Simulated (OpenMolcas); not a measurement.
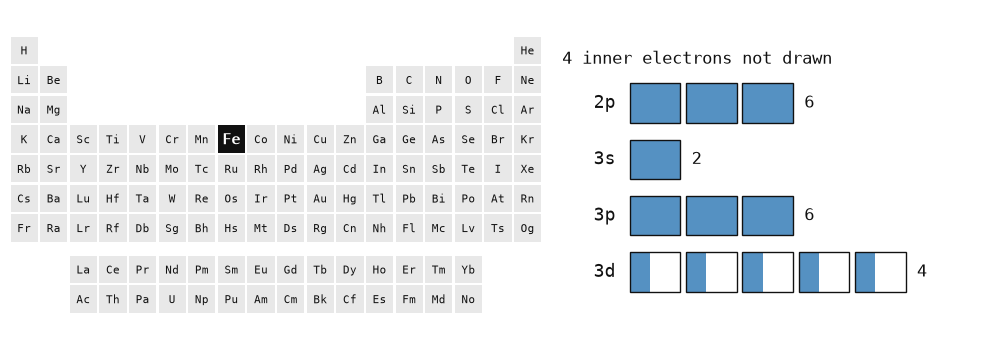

Fig. 1: Left, the place of iron in the periodic table; right, the outer shells of the leading configuration of the lowest level: a box for each of the 2l + 1 orbitals, shaded by the share of the shell that is filled, with the electron count at the right.

## Run report: Fe⁴⁺ complex, multiconfigurational calculation (part 1 of 2)

- system: Fe⁴⁺ with 4 ligands (Cl; tetrahedron, 2.1 Å), with no charges around it.
- method: state-averaged CASSCF, active space 4 electrons in the shell 3d, basis ANO-RCC-VDZP on the metal and ANO-RCC-VDZP on the ligands, DKH2 scalar Hamiltonian, spin-orbit coupling by RASSI with atomic mean-field integrals (OpenMolcas)

### Input
```
&GATEWAY
Coord
5

Fe 0.0 0.0 0.0
Cl 1.212436 1.212436 1.212436
Cl 1.212436 -1.212436 -1.212436
Cl -1.212436 1.212436 -1.212436
Cl -1.212436 -1.212436 1.212436
Basis=Fe.ANO-RCC-VDZP,Cl.ANO-RCC-VDZP
Group=NoSym
NoMove
AngMom=0.0 0.0 0.0
AMFI
RICD
&SEWARD
&RASSCF
FileOrb=start.orb
Symmetry=1
Spin=5
nActEl=4 0 0
Inactive=45
Ras2=5
CIRoot=5 5 1
SDav=5
CIMx=300
Iter=150 100
PrWF=0.3
OrbListing=Nothing
MaxOrb=0
LevShft=1.0
>>> COPY $Project.JobIph JOB001
&RASSCF
FileOrb=start.orb
Symmetry=1
Spin=3
nActEl=4 0 0
Inactive=45
Ras2=5
CIRoot=45 45 1
SDav=45
CIMx=300
Iter=150 100
PrWF=0.3
OrbListing=Nothing
MaxOrb=0
LevShft=1.0
>>> COPY $Project.JobIph JOB002
&RASSCF
FileOrb=start.orb
Symmetry=1
Spin=1
nActEl=4 0 0
Inactive=45
Ras2=5
CIRoot=50 50 1
SDav=50
CIMx=300
Iter=150 100
PrWF=0.3
OrbListing=Nothing
MaxOrb=0
LevShft=1.0
>>> COPY $Project.JobIph JOB003
&RASSI
NrOfJobIphs=3 5 45 50
1 2 3 4 5
1 2 3 4 5 6 7 8 9 10 11 12 13 14 15 16 17 18 19 20 21 22 23 24 25 26 27
28 29 30 31 32 33 34 35 36 37 38 39 40 41 42 43 44 45
1 2 3 4 5 6 7 8 9 10 11 12 13 14 15 16 17 18 19 20 21 22 23 24 25 26 27
28 29 30 31 32 33 34 35 36 37 38 39 40 41 42 43 44 45 46 47 48 49 50
IphNames
JOB001
JOB002
JOB003
EJob
SpinOrbit
DIPRint=1.0
SOCoupling=1000.0
Subsets=2
Property=9
'ANGMOM' 1 'ANGMOM' 2 'ANGMOM' 3 'MLTPL  1' 1 'MLTPL  1' 2 'MLTPL  1' 3
'AMFI' 1 'AMFI' 2 'AMFI' 3
SOProperty=3
'ANGMOM' 1 'ANGMOM' 2 'ANGMOM' 3
```

The file start.orb holds starting orbitals from an earlier step. A driver script formed the levels outside the program, from RASSI's spin-orbit matrix and the active-space energies, averaged over the components of each term or state.

Launched with:
```bash
OMP_NUM_THREADS=1 MOLCAS_MEM=2457 MOLCAS_PROJECT=a pymolcas a.inp > a.log  # once for each step of the input, in one work folder
```

### Log (extracts)
```
--- SEWARD ---
Basis set label: FE.ANO-RCC...5S4P2D1F.

      Electronic valence basis set:
      ------------------
      Associated Effective Charge  26.000000 au
      Associated Actual Charge     26.000000 au
      Nuclear Model: Point charge

      Shell  nPrim  nBasis  Cartesian Spherical Contaminant
         s      21       5        X
         p      15       4        X
         d      10       2                 X
         f       6       1                 X
                  Relativistic Douglas-Kroll-Hess integrals:
                    - DKH order of Hamiltonian: 2
                    - DKH order of Properties : 0
                  Atomic mean-field integrals
--- RASSCF ---
Wave function specifications:
      -----------------------------

      Number of closed shell electrons          90
      Number of electrons in active shells       4
      Max number of holes in RAS1 space          0
      Max nr of electrons in RAS3 space          0
      Number of inactive orbitals               45
      Number of active orbitals                  5
      Number of secondary orbitals              56
      Spin quantum number                      2.0
      State symmetry                             1
Orbital specifications:
      -----------------------

      Symmetry species                           1
                                                 a
      Frozen orbitals                            0
      Inactive orbitals                         45
      Active orbitals                            5
      RAS1 orbitals                              0
      RAS2 orbitals                              5
      RAS3 orbitals                              0
      Secondary orbitals                        56
      Deleted orbitals                           0
      Number of basis functions                106
      Number of CSFs                             5
      Number of root(s) required                 5
      Iter CI   SX   CI       RASSCF       Energy    max ROT     max BLB   max BLB  Level Ln srch  Step   QN
          iter iter root      energy       change     param      element    value   shift minimum  type update
 Nr of preliminary CI iterations:   1
      Total energies have been shifted. Add                -3000.00 au
        1   1    9    0  -113.31650260    0.00E+00  -1.14E-01*   9  70 1 -5.68E-01*  1.98   0.00    SX    NO
        2   1    9    0  -114.27740867   -9.61E-01* -5.36E-02   50  59 1  1.28E-01*  1.54   0.00    SX    NO
        3   1   10    0  -114.66143146   -3.84E-01* -5.26E-02    8  69 1  9.62E-02*  1.23   0.00    SX    NO
        4   1   10    0  -114.83316732   -1.72E-01*  3.43E-02    9  70 1  8.59E-02*  0.99   0.00    SX    NO
        5   1   10    0  -114.89467352   -6.15E-02*  2.43E-02    7  68 1  4.47E-02*  0.89   1.91    LS   YES
        6   1   11    0  -114.91331887   -1.86E-02* -2.55E-02   47  56 1 -3.83E-02*  0.81   1.29    QN   YES
        7   1   10    0  -114.92787490   -1.46E-02*  1.35E-02    9  70 1 -3.43E-02*  0.82   1.46    QN   YES
        8   1    9    0  -114.93366188   -5.79E-03* -6.32E-03   39  98 1 -5.58E-03*  0.81   1.42    QN   YES
        9   1    9    0  -114.93525934   -1.60E-03* -4.39E-03   12  71 1 -3.56E-03*  0.81   1.49    QN   YES
       10   1    9    0  -114.93590704   -6.48E-04* -4.78E-03    9  70 1  4.39E-03*  0.81   1.68    QN   YES
       11   1    9    0  -114.93627164   -3.65E-04* -4.39E-03    7  68 1  2.30E-03*  0.80   1.58    QN   YES
       12   1    8    0  -114.93645832   -1.87E-04* -3.48E-03   39  98 1  1.54E-03*  0.80   1.62    QN   YES
       13   1    8    0  -114.93655762   -9.93E-05*  1.47E-03    7  68 1 -1.08E-03*  0.80   1.47    QN   YES
       14   1    8    0  -114.93659165   -3.40E-05* -4.05E-04    9  70 1 -8.43E-04*  0.80   1.36    QN   YES
       15   1    7    0  -114.93659869   -7.04E-06* -2.43E-04    9  70 1 -2.34E-04*  0.80   1.28    QN   YES
       16   1    7    0  -114.93659978   -1.10E-06* -1.13E-04   21  80 1 -8.35E-05   0.80   1.35    QN   YES
       17   1    6    0  -114.93660001   -2.28E-07* -3.11E-05    7  68 1  6.10E-05   0.80   1.33    QN   YES
       18   1    6    0  -114.93660005   -4.41E-08*  1.26E-05    8  69 1  2.33E-05   0.80   1.31    QN   YES
       19   1    5    0  -114.93660006   -7.87E-09   5.48E-06   39  98 1  7.86E-06   0.80   1.34    QN   YES
      Convergence after 19 iterations
       20   1    5    0  -114.93660006   -1.87E-09   5.48E-06    9  70 1 -4.93E-06   0.80   1.34    QN   YES
      Natural orbitals and occupation numbers for root  1
      sym 1:   1.000000   0.000000   1.000000   1.000000   1.000000
      Natural orbitals and occupation numbers for root  2
      sym 1:   0.000000   1.000000   1.000000   1.000000   1.000000
      Natural orbitals and occupation numbers for root  3
      sym 1:   1.000000   1.000000   1.000000   0.000000   1.000000
::    RASSCF root number  1 Total energy:  -3114.96191369
::    RASSCF root number  2 Total energy:  -3114.96191369
::    RASSCF root number  3 Total energy:  -3114.96191369
::    RASSCF root number  4 Total energy:  -3114.89862962
::    RASSCF root number  5 Total energy:  -3114.89862962
--- RASSCF ---
Wave function specifications:
      -----------------------------

      Number of closed shell electrons          90
      Number of electrons in active shells       4
      Max number of holes in RAS1 space          0
      Max nr of electrons in RAS3 space          0
      Number of inactive orbitals               45
      Number of active orbitals                  5
      Number of secondary orbitals              56
      Spin quantum number                      1.0
      State symmetry                             1
Orbital specifications:
      -----------------------

      Symmetry species                           1
                                                 a
      Frozen orbitals                            0
      Inactive orbitals                         45
      Active orbitals                            5
      RAS1 orbitals                              0
      RAS2 orbitals                              5
      RAS3 orbitals                              0
      Secondary orbitals                        56
      Deleted orbitals                           0
      Number of basis functions                106
      Number of CSFs                            45
      Number of root(s) required                45
      Iter CI   SX   CI       RASSCF       Energy    max ROT     max BLB   max BLB  Level Ln srch  Step   QN
          iter iter root      energy       change     param      element    value   shift minimum  type update
 Nr of preliminary CI iterations:   1
      Total energies have been shifted. Add                -3000.00 au
        1   1    9    0  -114.81408706    0.00E+00  -1.27E-02   48  57 1 -2.21E-02*  0.88   0.00    SX    NO
        2   1    9    0  -114.81698097   -2.89E-03* -8.25E-03   48  57 1 -1.21E-02*  0.87   0.00    SX    NO
        3   1    9    0  -114.81812775   -1.15E-03* -6.24E-03   38  48 1 -8.11E-03*  0.87   0.00    SX    NO
        4   1    9    0  -114.81865379   -5.26E-04* -4.41E-03   38  48 1 -5.72E-03*  0.87   0.00    SX    NO
        5   1    9    0  -114.81891348   -2.60E-04* -6.42E-03   38  48 1 -4.55E-03*  0.87   2.50    LS   YES
        6   1    8    0  -114.81913391   -2.20E-04* -4.29E-03   38  48 1 -2.84E-03*  0.86   1.68    LS   YES
        7   1    8    0  -114.81917714   -4.32E-05*  1.88E-03   48  57 1  2.17E-03*  0.86   1.02    QN   YES
        8   1    8    0  -114.81919654   -1.94E-05*  1.40E-03   34  47 1 -1.57E-03*  0.86   1.06    QN   YES
        9   1    7    0  -114.81921379   -1.72E-05*  1.46E-03   34  47 1 -1.08E-03*  0.86   2.05    LS   YES
       10   1    7    0  -114.81921992   -6.13E-06*  5.80E-04   37  67 1  6.44E-04*  0.86   1.01    QN   YES
       11   1    7    0  -114.81922430   -4.38E-06*  8.66E-04   37  67 1  5.20E-04*  0.86   2.50    LS   YES
       12   1    7    0  -114.81922816   -3.86E-06* -1.13E-03   37  67 1  3.34E-04*  0.86   1.70    QN   YES
       13   1    7    0  -114.81923022   -2.07E-06*  3.59E-04   37  51 1 -1.99E-04*  0.86   1.29    QN   YES
       14   1    6    0  -114.81923065   -4.25E-07*  1.79E-04   37  51 1 -1.12E-04*  0.86   1.50    LS   YES
       15   1    6    0  -114.81923070   -5.31E-08* -9.53E-05   27  70 1  7.18E-05   0.86   1.00    QN   YES
       16   1    6    0  -114.81923077   -7.16E-08* -6.24E-05   37  51 1 -3.87E-05   0.86   1.66    LS   YES
       17   1    5    0  -114.81923079   -1.34E-08* -1.52E-05   27  70 1 -1.93E-05   0.86   1.01    QN   YES
       18   1    5    0  -114.81923079   -6.40E-09  -2.05E-05   41  47 1  1.01E-05   0.86   2.06    QN   YES
      Convergence after 18 iterations
       19   1    5    0  -114.81923080   -3.03E-09  -2.05E-05   41  47 1  4.80E-06   0.86   2.06    QN   YES
      Natural orbitals and occupation numbers for root  1
      sym 1:   0.070006   0.969642   1.938298   0.067066   0.954988
      Natural orbitals and occupation numbers for root  2
      sym 1:   0.832541   0.065465   1.803948   0.192389   1.105657
      Natural orbitals and occupation numbers for root  3
      sym 1:   0.190742   0.065459   0.834217   1.103808   1.805774
::    RASSCF root number  1 Total energy:  -3114.89648092
::    RASSCF root number  2 Total energy:  -3114.89648092
::    RASSCF root number  3 Total energy:  -3114.89648092
::    RASSCF root number  4 Total energy:  -3114.88731376
::    RASSCF root number  5 Total energy:  -3114.88731376
::    RASSCF root number  6 Total energy:  -3114.88731376
::    RASSCF root number  7 Total energy:  -3114.87438166
::    RASSCF root number  8 Total energy:  -3114.87438166
::    RASSCF root number  9 Total energy:  -3114.87438166
::    RASSCF root number 10 Total energy:  -3114.87358199
::    RASSCF root number 11 Total energy:  -3114.87358199
::    RASSCF root number 12 Total energy:  -3114.86547953
::    RASSCF root number 13 Total energy:  -3114.86547953
::    RASSCF root number 14 Total energy:  -3114.86547953
::    RASSCF root number 15 Total energy:  -3114.85520957
::    RASSCF root number 16 Total energy:  -3114.85520957
::    RASSCF root number 17 Total energy:  -3114.85520957
::    RASSCF root number 18 Total energy:  -3114.84065026
::    RASSCF root number 19 Total energy:  -3114.84065026
::    RASSCF root number 20 Total energy:  -3114.84065026
::    RASSCF root number 21 Total energy:  -3114.84013114
::    RASSCF root number 22 Total energy:  -3114.83136732
::    RASSCF root number 23 Total energy:  -3114.83136732
::    RASSCF root number 24 Total energy:  -3114.83136732
::    RASSCF root number 25 Total energy:  -3114.82194931
::    RASSCF root number 26 Total energy:  -3114.82194931
::    RASSCF root number 27 Total energy:  -3114.81594707
::    RASSCF root number 28 Total energy:  -3114.81594707
::    RASSCF root number 29 Total energy:  -3114.81594707
::    RASSCF root number 30 Total energy:  -3114.81061400
--- RASSCF ---
Wave function specifications:
      -----------------------------

      Number of closed shell electrons          90
      Number of electrons in active shells       4
      Max number of holes in RAS1 space          0
      Max nr of electrons in RAS3 space          0
      Number of inactive orbitals               45
      Number of active orbitals                  5
      Number of secondary orbitals              56
      Spin quantum number                      0.0
      State symmetry                             1
Orbital specifications:
      -----------------------

      Symmetry species                           1
                                                 a
      Frozen orbitals                            0
      Inactive orbitals                         45
      Active orbitals                            5
      RAS1 orbitals                              0
      RAS2 orbitals                              5
      RAS3 orbitals                              0
      Secondary orbitals                        56
      Deleted orbitals                           0
      Number of basis functions                106
      Number of CSFs                            50
      Number of root(s) required                50
      Iter CI   SX   CI       RASSCF       Energy    max ROT     max BLB   max BLB  Level Ln srch  Step   QN
          iter iter root      energy       change     param      element    value   shift minimum  type update
 Nr of preliminary CI iterations:   1
      Total energies have been shifted. Add                -3000.00 au
        1   1    9    0  -114.76312287    0.00E+00  -6.29E-03   48  57 1 -1.04E-02*  0.86   0.00    SX    NO
        2   1    9    0  -114.76382227   -6.99E-04* -3.80E-03   48  57 1 -6.13E-03*  0.86   0.00    SX    NO
        3   1    8    0  -114.76410363   -2.81E-04* -3.20E-03   38  48 1 -4.19E-03*  0.86   0.00    SX    NO
        4   1    8    0  -114.76423461   -1.31E-04* -2.08E-03   38  48 1 -2.71E-03*  0.86   0.00    SX    NO
        5   1    8    0  -114.76430056   -6.59E-05* -3.07E-03   38  48 1 -2.48E-03*  0.86   2.50    LS   YES
        6   1    8    0  -114.76435268   -5.21E-05* -4.18E-03   38  48 1 -2.14E-03*  0.86   1.47    QN   YES
        7   1    8    0  -114.76437302   -2.03E-05*  7.21E-04   35  46 1  1.53E-03*  0.85   0.75    QN   YES
        8   1    7    0  -114.76438116   -8.14E-06*  7.48E-04   35  46 1  5.52E-04*  0.85   1.46    QN   YES
        9   1    7    0  -114.76438570   -4.53E-06*  7.40E-04   38  48 1 -4.94E-04*  0.85   1.99    LS   YES
       10   1    8    0  -114.76438719   -1.50E-06*  7.17E-04   28  68 1 -8.77E-04*  0.86   1.00    QN   YES
       11   1    7    0  -114.76438938   -2.18E-06*  8.43E-04   28  68 1 -4.32E-04*  0.86   2.18    LS   YES
       12   1    7    0  -114.76439028   -9.06E-07* -1.49E-04   37  67 1  1.97E-04*  0.85   1.00    QN   YES
       13   1    6    0  -114.76439064   -3.58E-07* -2.18E-04   37  51 1 -1.27E-04*  0.85   2.46    LS   YES
       14   1    6    0  -114.76439084   -1.95E-07*  3.77E-05   37  51 1 -3.80E-05   0.85   1.00    QN   YES
       15   1    5    0  -114.76439085   -1.75E-08*  2.79E-05   37  51 1 -2.77E-05   0.85   1.83    QN   YES
       16   1    5    0  -114.76439086   -8.03E-09   7.09E-06   37  51 1 -6.36E-06   0.85   1.11    QN   YES
      Convergence after 16 iterations
       17   1    5    0  -114.76439086   -6.78E-10   7.09E-06   41  46 1 -4.14E-06   0.85   1.11    QN   YES
      Natural orbitals and occupation numbers for root  1
      sym 1:   0.048800   0.048800   1.926801   0.048800   1.926801
      Natural orbitals and occupation numbers for root  2
      sym 1:   0.076733   0.950160   1.900246   0.031045   1.041817
      Natural orbitals and occupation numbers for root  3
      sym 1:   0.851516   0.033430   1.804914   0.172357   1.137783
::    RASSCF root number  1 Total energy:  -3114.87696026
::    RASSCF root number  2 Total energy:  -3114.86266200
::    RASSCF root number  3 Total energy:  -3114.86266200
::    RASSCF root number  4 Total energy:  -3114.86266200
::    RASSCF root number  5 Total energy:  -3114.84379895
::    RASSCF root number  6 Total energy:  -3114.84379895
::    RASSCF root number  7 Total energy:  -3114.84379895
::    RASSCF root number  8 Total energy:  -3114.83329539
::    RASSCF root number  9 Total energy:  -3114.83329539
::    RASSCF root number 10 Total energy:  -3114.83103840
::    RASSCF root number 11 Total energy:  -3114.81924589
::    RASSCF root number 12 Total energy:  -3114.81924589
::    RASSCF root number 13 Total energy:  -3114.81924589
::    RASSCF root number 14 Total energy:  -3114.81588404
::    RASSCF root number 15 Total energy:  -3114.81466427
::    RASSCF root number 16 Total energy:  -3114.81466427
::    RASSCF root number 17 Total energy:  -3114.81466427
::    RASSCF root number 18 Total energy:  -3114.79908514
::    RASSCF root number 19 Total energy:  -3114.79908514
::    RASSCF root number 20 Total energy:  -3114.79908514
::    RASSCF root number 21 Total energy:  -3114.79287155
::    RASSCF root number 22 Total energy:  -3114.79287155
::    RASSCF root number 23 Total energy:  -3114.79239569
::    RASSCF root number 24 Total energy:  -3114.79239569
::    RASSCF root number 25 Total energy:  -3114.79239569
::    RASSCF root number 26 Total energy:  -3114.77213665
::    RASSCF root number 27 Total energy:  -3114.77213664
::    RASSCF root number 28 Total energy:  -3114.76938923
::    RASSCF root number 29 Total energy:  -3114.76831282
::    RASSCF root number 30 Total energy:  -3114.75941540
```

(Continued in part 2.) Outcome of the run: converged.

Time and hardware: the OpenMolcas run behind this (5 atoms in its input) took 71 s on one thread of Arm Neoverse V1. The host was shared with other jobs.
